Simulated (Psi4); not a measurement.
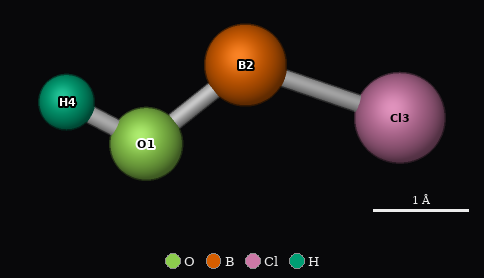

Fig. 1: The input geometry (ball-and-stick view, seen at an oblique angle; atoms are numbered from 1 in the order of the input).

## Excited-state calculation of BHClO

System: BHClO, multiplicity 2, SMILES O[B]Cl.
Method: TDDFT (O3LYP)/6-31G**, UKS (Psi4 1.11).

The geometry comes from this level: PBE0-D4/def2-TZVP.

The input (calc.in):
```python
memory 1600 mb

molecule geom {
  0 2
  O      1.03103457     0.36112666    -1.11361561
  B     -0.81239326     0.12396603     0.59072839
  Cl    -1.05295540    -2.50048561     2.55661047
  H      0.93919388     1.90144243    -2.07208470
  units au
  symmetry c1
  no_reorient
  no_com
}

set globals {
  basis 6-31G**
  reference uks
  scf_type pk
  save_jk true
  orbital_optimizer_package ooo
  dft_radial_scheme becke
}

from psi4.driver.procrouting.response.scf_response import tdscf_excitations
e, wfn = energy("o3lyp", return_wfn=True)
states = tdscf_excitations(wfn, states=3, tda=False)
```

Hardware: 1 thread of AMD EPYC (Zen 5), 16 GiB of memory available, shared host.

Run as:
```bash
psi4 calc.in calc.out -n 1
```

The program's output:
```
Psi4 1.11 release

   => Loading Basis Set <=

    Name: 6-31G**
    Role: ORBITAL
    Keyword: BASIS

         ---------------------------------------------------------
                                   SCF
                              UKS Reference
                        1 Threads,   1525 MiB Core
         ---------------------------------------------------------

  ==> Geometry <==

    Molecular point group: c1
    Full point group: C1

    Geometry (in Bohr), charge = 0, multiplicity = 2:

       Center              X                  Y                   Z               Mass
    ------------   -----------------  -----------------  -----------------  -----------------
         O            1.031034570000     0.361126660000    -1.113615610000    15.994914619570
         B           -0.812393260000     0.123966030000     0.590728390000    11.009305360000
         CL          -1.052955400000    -2.500485610000     2.556610470000    34.968852682000
         H            0.939193880000     1.901442430000    -2.072084700000     1.007825032230

  Running in c1 symmetry.

  Rotational constants: A =      3.19106  B =      0.11441  C =      0.11045 [cm^-1]
  Rotational constants: A =  95665.58963  B =   3429.93503  C =   3311.22546 [MHz]
  Nuclear repulsion =   76.699725498515349

  Charge       = 0
  Multiplicity = 2
  Electrons    = 31
  Nalpha       = 16
  Nbeta        = 15

  ==> Algorithm <==

  SCF Algorithm Type is PK.
  DIIS enabled.
  MOM disabled.
  Fractional occupation disabled.
  Guess Type is SAD.
  Energy threshold   = 1.00e-06
  Density threshold  = 1.00e-06
  Integral threshold = 1.00e-12

  ==> Primary Basis <==

  Basis Set: 6-31G**
    Blend: 6-31G**
    Number of shells: 23
    Number of basis functions: 54
    Number of Cartesian functions: 54
    Spherical Harmonics?: false
    Max angular momentum: 2

  ==> DFT Potential <==

   => LibXC <=

    Version 7.1.2

   => Composite Functional: O3LYP <=

    O3LYP Hyb-GGA Exchange-Correlation Functional

    Deriv               =              1
    GGA                 =           TRUE
    Meta                =          FALSE

    Exchange Hybrid     =           TRUE
    MP2 Hybrid          =          FALSE

   => Exchange Functionals <=

    0.0710   Slater exchange
    0.8133   Handy & Cohen OPTX 01

   => Exact (HF) Exchange <=

    0.1161               HF

   => Correlation Functionals <=

    0.1900   Vosko, Wilk & Nusair (VWN5)
    0.8100   Lee, Yang & Parr

   => LibXC Density Thresholds  <==

    XC_HYB_GGA_XC_O3LYP:  1.00E-15

   => Molecular Quadrature <=

    Radial Scheme          =          BECKE
    Pruning Scheme         =           NONE
    Nuclear Scheme         =       TREUTLER

    Blocking Scheme        =         OCTREE
    BS radius alpha        =              1
    Pruning alpha          =              1
    Radial Points          =             75
    Spherical Points       =            302
    Total Points           =          74608
    Total Blocks           =            601
    Max Points             =            256
    Max Functions          =             53
    Weights Tolerance      =       1.00E-15

  ==> Integral Setup <==

  Using in-core PK algorithm.
   Calculation information:
      Number of atoms:                   4
      Number of AO shells:              23
      Number of primitives:             62
      Number of atomic orbitals:        54
      Number of basis functions:        54

      Integral cutoff                 1.00e-12
      Number of threads:                 1

  Performing in-core PK
  Using 2206710 doubles for integral storage.
  We computed 35506 shell quartets total.
  Whereas there are 38226 unique shell quartets.

  ==> DiskJK: Disk-Based J/K Matrices <==

    J tasked:                  Yes
    K tasked:                  Yes
    wK tasked:                  No
    Memory [MiB]:             1039
    Schwarz Cutoff:          1E-12

  Cached 100.0% of DFT collocation blocks in 0.103 [GiB].

  Minimum eigenvalue in the overlap matrix is 9.6651790806E-03.
  Reciprocal condition number of the overlap matrix is 1.6548417160E-03.
    Using symmetric orthogonalization.

  ==> Pre-Iterations <==

  SCF Guess: Superposition of Atomic Densities via on-the-fly atomic UHF (no occupation information).

   -------------------------
    Irrep   Nso     Nmo
   -------------------------
     A         54      54
   -------------------------
    Total      54      54
   -------------------------

  ==> Iterations <==

                        Total Energy        Delta E     RMS |[F,P]|

   @UKS iter SAD:  -560.56047944908050   -5.60560e+02   0.00000e+00
   @UKS iter   1:  -560.70113531927041   -5.60701e+02   1.09811e-02 ADIIS+DIIS
   @UKS iter   2:  -560.70113531927041    0.00000e+00   1.99923e-02 EDIIS+DIIS
   @UKS iter   3:  -560.82662866211024   -1.25493e-01   2.53260e-03 EDIIS+DIIS
   @UKS iter   4:  -560.83621444256642   -9.58578e-03   4.72991e-04 ADIIS+DIIS
   @UKS iter   5:  -560.83655104988793   -3.36607e-04   9.31444e-05 DIIS
   @UKS iter   6:  -560.83656399482174   -1.29449e-05   3.00471e-05 DIIS
   @UKS iter   7:  -560.83656524963374   -1.25481e-06   1.43441e-05 DIIS
   @UKS iter   8:  -560.83656558054452   -3.30911e-07   4.12989e-06 DIIS
   @UKS iter   9:  -560.83656560758925   -2.70447e-08   2.42694e-06 DIIS
   @UKS iter  10:  -560.83656561830696   -1.07177e-08   6.08386e-07 Converged
  Energy and wave function converged.

  ==> Post-Iterations <==

   Electrons on quadrature grid:
      Nalpha   =   15.9999990053 ; deviation = -9.947e-07
      Nbeta    =   14.9999990150 ; deviation = -9.850e-07
      Ntotal   =   30.9999980203 ; deviation = -1.980e-06

   @Spin Contamination Metric:   2.265980976E-03
   @S^2 Expected:                7.500000000E-01
   @S^2 Observed:                7.522659810E-01
   @S   Expected:                5.000000000E-01
   @S   Observed:                5.000000000E-01

    Orbital Energies [Eh]
    ---------------------

    Alpha Occupied:

       1A   -101.144741     2A    -19.040143     3A     -9.371000
       4A     -7.152428     5A     -7.146018     6A     -7.144915
       7A     -6.735295     8A     -1.034821     9A     -0.811289
      10A     -0.572002    11A     -0.432341    12A     -0.418823
      13A     -0.382409    14A     -0.320084    15A     -0.315302
      16A     -0.186093

    Alpha Virtual:

      17A     -0.022175    18A      0.044514    19A      0.121817
      20A      0.214394    21A      0.345359    22A      0.403320
      23A      0.404493    24A      0.424676    25A      0.462229
      26A      0.475348    27A      0.561412    28A      0.643208
      29A      0.723591    30A      0.755508    31A      0.811184
      32A      0.827114    33A      0.841123    34A      0.911404
      35A      0.925199    36A      1.031156    37A      1.078958
      38A      1.187104    39A      1.324366    40A      1.336801
      41A      1.416924    42A      1.587732    43A      1.618525
      44A      1.792733    45A      1.986100    46A      2.192208
      47A      2.300044    48A      2.582046    49A      2.661091
      50A      2.829745    51A      3.263124    52A      3.455304
      53A      3.870353    54A      4.271332

    Beta Occupied:

       1A   -101.143920     2A    -19.038540     3A     -9.370283
       4A     -7.150782     5A     -7.145533     6A     -7.143742
       7A     -6.727138     8A     -1.029549     9A     -0.805240
      10A     -0.567794    11A     -0.416198    12A     -0.402550
      13A     -0.377806    14A     -0.314055    15A     -0.312376

    Beta Virtual:

      16A     -0.057647    17A      0.010245    18A      0.046437
      19A      0.135884    20A      0.230772    21A      0.348540
      22A      0.411803    23A      0.429958    24A      0.441811
      25A      0.471545    26A      0.478311    27A      0.576675
      28A      0.660900    29A      0.730079    30A      0.767400
      31A      0.821302    32A      0.831586    33A      0.852230
      34A      0.922335    35A      0.929371    36A      1.047762
      37A      1.087716    38A      1.232823    39A      1.331399
      40A      1.357457    41A      1.457210    42A      1.605391
      43A      1.634454    44A      1.831485    45A      2.011710
      46A      2.206873    47A      2.303824    48A      2.583082
      49A      2.668635    50A      2.840920    51A      3.274551
      52A      3.474567    53A      3.874000    54A      4.275833

    Final Occupation by Irrep:
              A
    DOCC [    15 ]
    SOCC [     1 ]
    NA   [    16 ]
    NB   [    15 ]

  @UKS Final Energy:  -560.83656561830560

   => Energetics <=

    Nuclear Repulsion Energy =             76.6997254985153489
    One-Electron Energy =                -925.0943962287333306
    Two-Electron Energy =                 324.1813543000019422
    DFT Exchange-Correlation Energy =     -36.6232491880895878
    Empirical Dispersion Energy =           0.0000000000000000
    VV10 Nonlocal Energy =                  0.0000000000000000
    Total Energy =                       -560.8365656183057126

  UHF NO Occupations:
  HONO-2 :   14  A 1.9996652
  HONO-1 :   15  A 1.9993084
  HONO-0 :   16  A 1.0000000
  LUNO+0 :   17  A 0.0006916
  LUNO+1 :   18  A 0.0003348
  LUNO+2 :   19  A 0.0000687
  LUNO+3 :   20  A 0.0000188

Computation Completed

Properties will be evaluated at   0.000000,   0.000000,   0.000000 [a0]

Properties computed using the SCF density matrix

 Multipole Moments:

 ------------------------------------------------------------------------------------
     Multipole            Electronic (a.u.)      Nuclear  (a.u.)        Total (a.u.)
 ------------------------------------------------------------------------------------

 L = 1.  Multiply by 2.5417464519 to convert [e a0] to [Debye]
 Dipole X            :         12.9245603          -12.7747377            0.1498226
 Dipole Y            :         37.8264120          -37.0979695            0.7284425
 Dipole Z            :        -36.0502532           35.4350104           -0.6152429
 Magnitude           :                                                    0.9651938

 ------------------------------------------------------------------------------------

	total time  =          2 seconds =       0.03 minutes

******************************************************************************************
**********                               WARNING                                **********
**********       The names of excited state variables changed between 1.5       **********
**********     and 1.6. For a quick solution, remove the symmetry specifier     **********
**********   from the variable name. For full details, see 'Notes on Psivars'   **********
**********                        in the documentation.                         **********
******************************************************************************************

         ---------------------------------------------------------
                         TDSCF excitation energies
         ---------------------------------------------------------

  ==> Options <==

     Residual threshold  : 1.0000e-04
     Initial guess       : denominators
     Reference           : UHF
     Solver type         : RPA (Hamiltonian)

  ==> Requested Excitations <==

      3 singlet states with A symmetry

  ==> Seeking the lowest 3 singlet states with A symmetry

                        Generalized Hamiltonian Solver

  ==> Options <==

    Max number of iterations        = 60
    Eigenvector tolerance           = 1.0000e-04
    Max number of expansion vectors = 600

  => Iterations <=
                              Max[D[value]]     Max[|R|]   # vectors
  HamiltonianSolver iter   1:   2.25091e-01  1.15370e-01     12
  HamiltonianSolver iter   2:   4.15391e-03  3.73204e-02     18
  HamiltonianSolver iter   3:   2.81070e-04  1.33250e-02     24
  HamiltonianSolver iter   4:   3.50136e-05  4.10054e-03     30
  HamiltonianSolver iter   5:   3.13512e-06  1.54610e-03     36
  HamiltonianSolver iter   6:   5.37649e-07  4.78140e-04     42
  HamiltonianSolver iter   7:   4.62932e-08  1.78667e-04     46
  HamiltonianSolver iter   8:   6.21025e-09  6.45866e-05     48      Converged

******************************************************************************************
**********                               WARNING                                **********
**********  Length-gauge rotatory strengths are **NOT** gauge-origin invariant  **********
******************************************************************************************

                                    Excitation Energy         Total Energy        Oscillator Strength             Rotatory Strength
     #   Sym: GS->ES (Trans)        au              eV              au          au (length)    au (velocity)    au (length)    au (velocity)
    ---- -------------------- --------------- --------------- --------------- --------------- --------------- --------------- ---------------
     1        A->A (1 A)       0.12615         3.43285        -560.71041       0.0131          0.0196          0.0000         -0.0000
     2        A->A (1 A)       0.20208         5.49897        -560.63448       0.0025          0.0035         -0.0000         -0.0000
     3        A->A (1 A)       0.22380         6.08998        -560.61276       0.0005          0.0001         -0.0000         -0.0000

Contributing excitations and de-excitations
Only contributions with abs(coeff) > 1.00e-01 will be printed:

Excited State    1 (1 A):   0.12615 au   361.17 nm f = 0.0131
Alpha orbitals:
  Sums of squares: Xssq =  9.932462e-01; Yssq =  3.698395e-04; Xssq - Yssq =  9.928764e-01
     16a (a) ->  17a (a)   -0.995857 (99.173%)
Beta orbitals:
  Sums of squares: Xssq =  9.275022e-03; Yssq =  2.151389e-03; Xssq - Yssq =  7.123633e-03

Excited State    2 (1 A):   0.20208 au   225.47 nm f = 0.0025
Alpha orbitals:
  Sums of squares: Xssq =  9.936586e-01; Yssq =  1.252741e-04; Xssq - Yssq =  9.935334e-01
     16a (a) ->  18a (a)    0.994960 (98.995%)
Beta orbitals:
  Sums of squares: Xssq =  6.817335e-03; Yssq =  3.507055e-04; Xssq - Yssq =  6.466630e-03

Excited State    3 (1 A):   0.22380 au   203.59 nm f = 0.0005
Alpha orbitals:
  Sums of squares: Xssq =  4.514337e-03; Yssq =  2.880754e-04; Xssq - Yssq =  4.226262e-03
Beta orbitals:
  Sums of squares: Xssq =  9.959459e-01; Yssq =  1.721383e-04; Xssq - Yssq =  9.957737e-01
     14a (b) ->  16a (b)    0.996681 (99.337%)

******************************************************************************************
**********                               WARNING                                **********
**********       The names of excited state variables changed between 1.5       **********
**********     and 1.6. For a quick solution, remove the symmetry specifier     **********
**********   from the variable name. For full details, see 'Notes on Psivars'   **********
**********                        in the documentation.                         **********
******************************************************************************************

    Psi4 run time: 0:00:07.79
```

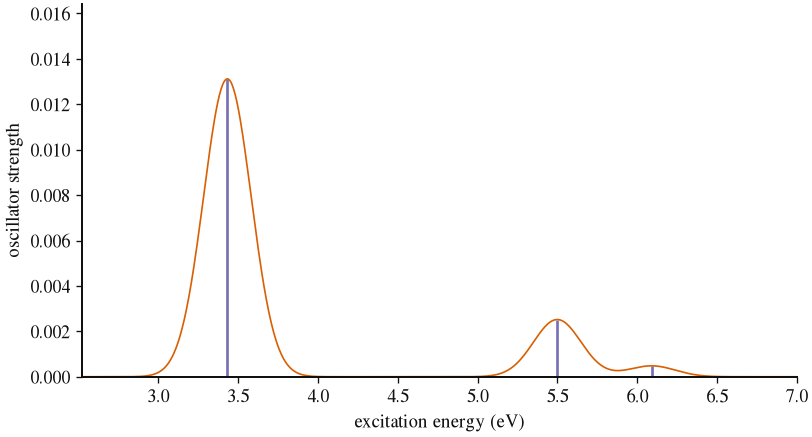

Fig. 2: Computed excitations as sticks (degenerate states added up, dark ones marked on the axis), with a Gaussian envelope of 0.35 eV full width at half maximum, scaled to the tallest. Of the 3 states the lowest lies at 3.43 eV (f = 0.013); the strongest line is at 3.43 eV, or 361 nm (f = 0.013).

Key numbers:

- outcome: converged
- total energy: −560.836566 hartree
- basis functions: 54
- ⟨S²⟩: 0.752
- dipole moment: 2.45 D
- lowest excitation: 3.43 eV
- wall time: 8.4 s
- peak memory: 0.3 GiB

Remarks:

Settings chosen away from the usual ones: orbital_optimizer_package set to ooo; dft_radial_scheme set to becke.
